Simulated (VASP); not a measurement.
## LiF (Griceite): excitons from the Bethe-Salpeter equation

Wanted: the lowest vertical excitons of LiF (Griceite) and its absorption. The cell is of the rock-salt type, one of the forms listed for this formula. The start is a cell from a database of measured crystal structures.

Method: PBE; plane waves and PAW (F_GW, Li_GW), in the first sound run; inputs show where later runs differ, in VASP 6.6.1.

### Step 1. Set-up

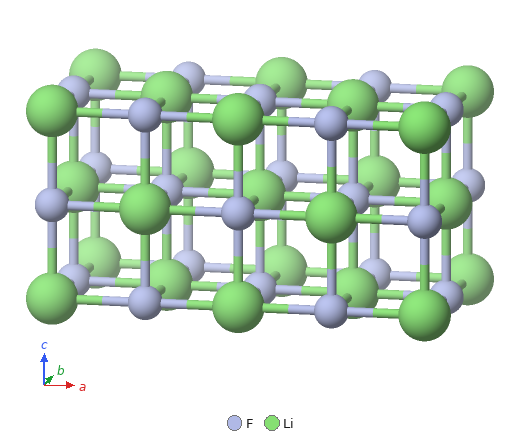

The cell as given, slightly off an axis (fluorine light blue, lithium green). 2×1×1 cells are drawn. This picture shows the conventional cell, with its axes. Some periodic images of atoms are drawn too.

### Step 2. Ground state

The orbitals come from a self-consistent PBE run with a tight EDIFF and a narrow smearing. KPOINTS_OPT adds the bands along a path, which shows whether the mesh holds the band edges.

Contents of INCAR:

```
SYSTEM = LiF
PREC = Accurate
ENCUT = 520
EDIFF = 1E-08
NELM = 100
ISMEAR = 0
SIGMA = 0.01
LREAL = .FALSE.
ALGO = Normal
GGA = PE
NBANDS = 10
LORBIT = 11
LWAVE = .TRUE.
LCHARG = .FALSE.
KPAR = 8
```

Contents of POSCAR:

```
LiF
1.0
    0.0000000000      2.0140000000      2.0140000000
    2.0140000000      0.0000000000      2.0140000000
    2.0140000000      2.0140000000      0.0000000000
F Li
1 1
Direct
    0.5000000000      0.5000000000      0.5000000000
    0.0000000000      0.0000000000      0.0000000000
```

Contents of KPOINTS:

```
Automatic mesh
0
Gamma
4 4 4
0 0 0
```

Contents of KPOINTS_OPT:

```
Line mode
12
Line-mode
Reciprocal
  0.00000000   0.00000000   0.00000000 GAMMA
  0.50000000   0.00000000   0.50000000 X

  0.50000000   0.00000000   0.50000000 X
  0.50000000   0.25000000   0.75000000 W

  0.50000000   0.25000000   0.75000000 W
  0.37500000   0.37500000   0.75000000 K

  0.37500000   0.37500000   0.75000000 K
  0.00000000   0.00000000   0.00000000 GAMMA

  0.00000000   0.00000000   0.00000000 GAMMA
  0.50000000   0.50000000   0.50000000 L

  0.50000000   0.50000000   0.50000000 L
  0.62500000   0.25000000   0.62500000 U

  0.62500000   0.25000000   0.62500000 U
  0.50000000   0.25000000   0.75000000 W

  0.50000000   0.25000000   0.75000000 W
  0.50000000   0.50000000   0.50000000 L

  0.50000000   0.50000000   0.50000000 L
  0.37500000   0.37500000   0.75000000 K

  0.62500000   0.25000000   0.62500000 U
  0.50000000   0.00000000   0.50000000 X
```

PAW data sets: F_GW and Li_GW (PBE family, release 64).

The run is started by

```
$ mpirun -np 8 vasp_std
```

The log of the run:

```text
[banner, memory and clock lines left out]
running    8 mpi-ranks, on    1 nodes
 distrk:  each k-point on    1 cores,    8 groups
 distr:  one band on    1 cores,    1 groups

 POSCAR found type information on POSCAR F Li
 POSCAR found :  2 types and       2 ions
|                                                                             |
|           W    W    AA    RRRRR   N    N  II  N    N   GGGG   !!!           |
|           W    W   A  A   R    R  NN   N  II  NN   N  G    G  !!!           |
|           W    W  A    A  R    R  N N  N  II  N N  N  G       !!!           |
|           W WW W  AAAAAA  RRRRR   N  N N  II  N  N N  G  GGG   !            |
|           WW  WW  A    A  R   R   N   NN  II  N   NN  G    G                |
|           W    W  A    A  R    R  N    N  II  N    N   GGGG   !!!           |
|                                                                             |
|     For optimal performance we recommend to set                             |
|       NCORE = 2 up to number-of-cores-per-socket                            |
|     NCORE specifies how many cores store one orbital (NPAR=cpu/NCORE).      |
|     This setting can greatly improve the performance of VASP for DFT.       |
|     The default, NCORE=1 might be grossly inefficient on modern             |
|     multi-core architectures or massively parallel machines. Do your        |
|     Unfortunately you need to use the default for GW and RPA                |
|     calculations (for HF NCORE is supported but not extensively tested      |
|     yet).                                                                   |
|                                                                             |

 LDA part: xc-table for (Slater+PW92), standard interpolation
 POSCAR, INCAR and KPOINTS ok, starting setup
 FFT: planning ... GRIDC
 FFT: planning ... GRID_SOFT
 FFT: planning ... GRID
 WAVECAR not read
 entering main loop
       N       E                     dE             d eps       ncg     rms          rms(c)
DAV:   1     0.234173469471E+02    0.23417E+02   -0.56976E+03   168   0.775E+02
DAV:   2    -0.934089403798E+01   -0.32758E+02   -0.32074E+02   170   0.158E+02
DAV:   3    -0.100849181046E+02   -0.74402E+00   -0.74383E+00   178   0.235E+01
DAV:   4    -0.100873540592E+02   -0.24360E-02   -0.24359E-02   184   0.145E+00
DAV:   5    -0.100873648623E+02   -0.10803E-04   -0.10803E-04   200   0.887E-02    0.436E+00
DAV:   6    -0.960096233449E+01    0.48640E+00   -0.26763E+00   184   0.113E+01    0.147E+00
DAV:   7    -0.960455690085E+01   -0.35946E-02   -0.13998E-02   172   0.118E+00    0.895E-01
DAV:   8    -0.961027165575E+01   -0.57148E-02   -0.12422E-02   182   0.132E+00    0.970E-02
DAV:   9    -0.961043823586E+01   -0.16658E-03   -0.13608E-03   196   0.279E-01    0.621E-02
DAV:  10    -0.961039971469E+01    0.38521E-04   -0.39999E-04   184   0.143E-01    0.228E-03
DAV:  11    -0.961040142695E+01   -0.17123E-05   -0.27601E-06   186   0.178E-02    0.118E-03
DAV:  12    -0.961040149608E+01   -0.69129E-07   -0.63369E-08   184   0.293E-03    0.277E-04
DAV:  13    -0.961040155574E+01   -0.59659E-07   -0.10071E-08   192   0.839E-04    0.200E-04
DAV:  14    -0.961040160152E+01   -0.45779E-07   -0.16691E-09   120   0.362E-04    0.149E-05
DAV:  15    -0.961040160217E+01   -0.65756E-09   -0.28222E-11   126   0.527E-05
   1 F= -.96104016E+01 E0= -.96104016E+01  d E =-.649647E-37
 Start KPOINTS_OPT (optional k-point list driver)
k-point batch [1-8\120]
       N       E                     dE             ncg
DAV:   1    -0.178430928008E+03   -0.86266E+03      160
DAV:   2    -0.534509047424E+03   -0.35608E+03      184
DAV:   3    -0.544616787257E+03   -0.10108E+02      194
DAV:   4    -0.544644848367E+03   -0.28061E-01      202
DAV:   5    -0.544644944613E+03   -0.96246E-04      206
DAV:   6    -0.544644945089E+03   -0.47604E-06      200
DAV:   7    -0.544644945091E+03   -0.21622E-08      224
[...]
k-point batch [113-120\120]
       N       E                     dE             ncg
DAV:   1    -0.335408112032E+03   -0.34413E+04      168
DAV:   2    -0.587879310712E+03   -0.25247E+03      168
DAV:   3    -0.593663903784E+03   -0.57846E+01      188
DAV:   4    -0.593678678560E+03   -0.14775E-01      174
DAV:   5    -0.593678734578E+03   -0.56018E-04      184
DAV:   6    -0.593678734853E+03   -0.27547E-06      176
DAV:   7    -0.593678734855E+03   -0.15557E-08      184
 writing wavefunctions
```

Run time: 2.6 s. Hardware: 8 MPI ranks of AMD EPYC 9R45, shared host; peak memory 0.92 GiB.

The logs omit lines about the potential files and the build; timing stands in the text.

Parts of OUTCAR (step 2):

```text
ion  position               nearest neighbor table
   1  0.500  0.500  0.500-   2 2.01   2 2.01   2 2.01   2 2.01   2 2.01   2 2.01
   2  0.000  0.000  0.000-   1 2.01   1 2.01   1 2.01   1 2.01   1 2.01   1 2.01

  LATTYP: Found a face centered cubic cell.
 ALAT       =     4.0280000000

 Subroutine GETGRP returns: Found 48 space group operations
 (whereof 48 operations were pure point group operations)

The static configuration has the point symmetry O_h .

 Found      8 irreducible k-points:

   k-points           NKPTS =      8   k-points in BZ     NKDIM =      8   number of bands    NBANDS=     10

   dimension x,y,z NGX =    24 NGY =   24 NGZ =   24
   dimension x,y,z NGXF=    48 NGYF=   48 NGZF=   48

   ENCUT  =  520.0 eV  38.22 Ry    6.18 a.u.   5.30  5.30  5.30*2*pi/ulx,y,z

   NELECT =       8.0000    total number of electrons

 k-points in reciprocal lattice and weights: Automatic mesh
   0.00000000  0.00000000  0.00000000       0.016
   0.25000000  0.00000000  0.00000000       0.125
   0.50000000  0.00000000  0.00000000       0.062
   0.25000000  0.25000000  0.00000000       0.094
   0.50000000  0.25000000  0.00000000       0.375
  -0.25000000  0.25000000  0.00000000       0.188
   0.50000000  0.50000000  0.00000000       0.047
  -0.25000000  0.50000000  0.25000000       0.094

 average (electrostatic) potential at core
       1-114.5806       2  -3.4734

 E-fermi :  -3.1136

 k-point     1 :       0.0000    0.0000    0.0000
  band No.  band energies     occupation
      1     -23.2249      2.00000
      2      -3.2015      2.00000
      3      -3.2015      2.00000
      4      -3.2015      2.00000
      5       5.8457      0.00000
      6      20.7342      0.00000
      7      20.7343      0.00000
      8      20.7343      0.00000
      9      21.1188      0.00000
    ...

 k-point     2 :       0.2500    0.0000    0.0000
  band No.  band energies     occupation
      1     -22.9916      2.00000
      2      -4.5836      2.00000
      3      -3.3223      2.00000
      4      -3.3223      2.00000
      5       7.1160      0.00000
      6      14.7337      0.00000
      7      17.3313      0.00000
      8      17.3313      0.00000
      9      23.8361      0.00000
    ...

 k-point     3 :       0.5000    0.0000    0.0000
  band No.  band energies     occupation
      1     -22.7433      2.00000
      2      -5.7433      2.00000
      3      -3.4393      2.00000
      4      -3.4393      2.00000
      5       7.5649      0.00000
      6      13.5059      0.00000
      7      15.6818      0.00000
      8      15.6818      0.00000
      9      27.2268      0.00000
    ...

  Total       -0.0948679     -0.0948679     -0.0948679      0.0000000      0.0000000     -0.0000000
  in kB       -9.3029670     -9.3029670     -9.3029670      0.0000000      0.0000000     -0.0000000
  external PRESSURE =      -9.3029670 kB  Pullay stress =       0.0000000 kB

  energy-cutoff  :      520.00
  volume of cell :       16.34
      direct lattice vectors                 reciprocal lattice vectors
     0.000000000  2.014000000  2.014000000    -0.248262165  0.248262165  0.248262165
     2.014000000  0.000000000  2.014000000     0.248262165 -0.248262165  0.248262165
     2.014000000  2.014000000  0.000000000     0.248262165  0.248262165 -0.248262165

 POSITION                                       TOTAL-FORCE (eV/Angst)
 -----------------------------------------------------------------------------------
      2.01400      2.01400      2.01400         0.000000      0.000000     -0.000000
      0.00000      0.00000      0.00000        -0.000000     -0.000000      0.000000
 -----------------------------------------------------------------------------------
    total drift:                               -0.000000     -0.000000      0.000000

  FREE ENERGIE OF THE ION-ELECTRON SYSTEM (eV)
  ---------------------------------------------------
  free  energy   TOTEN  =        -9.6104016022 eV

  energy  without entropy=       -9.6104016022  energy(sigma->0) =       -9.61040160

 total charge
# of ion       s       p       d       tot
------------------------------------------
    1        1.681   4.197   0.000   5.879
    2        0.117   0.250   0.096   0.463
--------------------------------------------------
tot          1.798   4.447   0.096   6.342

[... 3 further parts left out ...]
```

Numbers from this step:

```
free energy (TOTEN)               : -9.610 eV
Fermi energy                      : -3.114 eV
pressure                          : -0.9303 GPa
least gap on mesh and path        : 9.044 eV
least direct gap on mesh and path : 9.047 eV
```

The highest empty bands on the path are converged less tightly, to about 0.1 eV. Electronic bands along the path, in eV, zero at the valence-band top; v1 is the highest filled band, c1 the lowest empty one:

| point | v3 | v2 | v1 | c1 | c2 |
| --- | --- | --- | --- | --- | --- |
| Γ | 0.00 | 0.00 | 0.00 | 9.04 | 23.93 |
| X | -3.02 | -1.01 | -1.01 | 14.80 | 16.46 |
| W | -2.09 | -2.09 | -0.81 | 15.04 | 15.04 |
| K | -2.51 | -1.57 | -0.74 | 14.47 | 14.90 |
| Γ | 0.00 | 0.00 | 0.00 | 9.04 | 23.93 |
| L | -2.54 | -0.24 | -0.24 | 10.76 | 16.70 |
| U | -2.51 | -1.57 | -0.74 | 14.47 | 14.90 |
| W | -2.09 | -2.09 | -0.81 | 15.04 | 15.04 |
| L | -2.54 | -0.24 | -0.24 | 10.76 | 16.70 |
| K | -2.51 | -1.57 | -0.74 | 14.47 | 14.90 |
| jump to U | -2.51 | -1.57 | -0.74 | 14.47 | 14.90 |
| X | -3.02 | -1.01 | -1.01 | 14.80 | 16.46 |

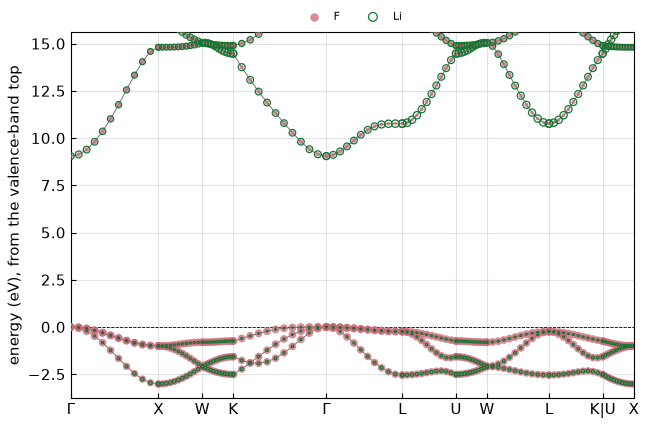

Electronic bands along the path; dots are coloured as in the legend, and their area grows with the weight.

The cell has a gap of 9.04 eV on mesh and path.

### Step 3. Empty bands

The next step needs empty bands that the ground-state run didn't converge, so the Hamiltonian is diagonalised exactly for NBANDS bands, in a single step. LOPTICS writes the k-derivatives of the orbitals (WAVEDER), which give the long-wavelength limit of the screening.

Contents of INCAR:

```
SYSTEM = LiF
PREC = Accurate
ENCUT = 520
ISMEAR = 0
SIGMA = 0.01
LREAL = .FALSE.
GGA = PE
NBANDS = 40
ALGO = Exact
NELM = 1
LWAVE = .TRUE.
LCHARG = .FALSE.
LOPTICS = .TRUE.
NEDOS = 1000
CSHIFT = 0.1
```

POSCAR is that of step 2.

KPOINTS is that of step 2.

The run is started by

```
$ mpirun -np 8 vasp_std
```

The log of the run:

```text
[banner, memory and clock lines left out]
running    8 mpi-ranks, on    1 nodes
 distrk:  each k-point on    8 cores,    1 groups
 distr:  one band on    1 cores,    8 groups

 POSCAR found type information on POSCAR F Li
 POSCAR found :  2 types and       2 ions
 [... a notice as in an earlier step ...]

 LDA part: xc-table for (Slater+PW92), standard interpolation
 found WAVECAR, reading the header
  number of bands has changed, file:    10 present:    40
  trying to continue reading WAVECAR, but it might fail
 POSCAR, INCAR and KPOINTS ok, starting setup
 FFT: planning ... GRIDC
 FFT: planning ... GRID_SOFT
 FFT: planning ... GRID
 reading WAVECAR
 random initialization beyond band           10
 the WAVECAR file was read successfully
 initial charge from wavefunction
 entering main loop
       N       E                     dE             d eps       ncg     rms          rms(c)
DIA:   1    -0.961040160148E+01   -0.96104E+01    0.00000E+00     0   0.000E+00
   1 F= -.96104016E+01 E0= -.96104016E+01  d E =-.252769E-22
 writing wavefunctions
 optical routines
 imaginary and real dielectric function
 recalculating local potential from charge density
 direction            1
 direction            2
 direction            3
```

It took 1.4 s on 8 MPI ranks; peak memory 0.72 GiB; 7.2 s of CPU time.

From OUTCAR (step 3):

```text
The static configuration has the point symmetry O_h .

 Found      8 irreducible k-points:

   k-points           NKPTS =      8   k-points in BZ     NKDIM =      8   number of bands    NBANDS=     40

   NELECT =       8.0000    total number of electrons

 E-fermi :  -3.1354

 k-point     1 :       0.0000    0.0000    0.0000
  band No.  band energies     occupation
      1     -23.2249      2.00000
      2      -3.2015      2.00000
      3      -3.2015      2.00000
      4      -3.2015      2.00000
      5       5.8457      0.00000
      6      20.7342      0.00000
      7      20.7342      0.00000
      8      20.7342      0.00000
      9      21.1188      0.00000
    ...

  Total       -0.0948709     -0.0948709     -0.0948709     -0.0000000     -0.0000000     -0.0000000
  in kB       -9.3032620     -9.3032620     -9.3032620     -0.0000000     -0.0000000     -0.0000000
  external PRESSURE =      -9.3032620 kB  Pullay stress =       0.0000000 kB

 POSITION                                       TOTAL-FORCE (eV/Angst)
 -----------------------------------------------------------------------------------
      2.01400      2.01400      2.01400        -0.000000     -0.000000      0.000000
      0.00000      0.00000      0.00000         0.000000      0.000000      0.000000
 -----------------------------------------------------------------------------------
    total drift:                               -0.000000     -0.000000      0.000000

  FREE ENERGIE OF THE ION-ELECTRON SYSTEM (eV)
  ---------------------------------------------------
  free  energy   TOTEN  =        -9.6104016015 eV

  energy  without entropy=       -9.6104016015  energy(sigma->0) =       -9.61040160

 plasma frequency squared (from intraband transitions) (eV^2)
  --------------------------------------------------------------------------------------
       0.000       0.000      -0.000
      -0.000       0.000      -0.000
       0.000      -0.000       0.000

[... 13 parts as in an earlier step ...]
```

WAVECAR now holds 40 bands for 8 electrons. Its independent-particle dielectric tensor has xx, yy, zz = 2.1, 2.1, 2.1 on this mesh, which isn't tested for convergence in mesh or bands and lacks local fields.

(Continued in part 2 of 3.)

[Lines on the potential files, build, host, timing and source positions are cut from VASP's logs without a mark.]

[Logs are printed without paths, hosts, clocks, repeated set-up lines and the standing remarks that a program may print on its own settings, such as how far it seeks lower states.]

[Hosts, paths, dates, database ids (printed as entryN), source tags and the programs' standing remarks are cut or masked in the printed files.]

[Pressures printed for these runs are not shown converged in the cutoff: they can be off by several GPa and have the wrong sign.]

[In band tables of VASP the shares of atoms and orbitals are scaled to a sum of 1 inside the atoms' spheres.]
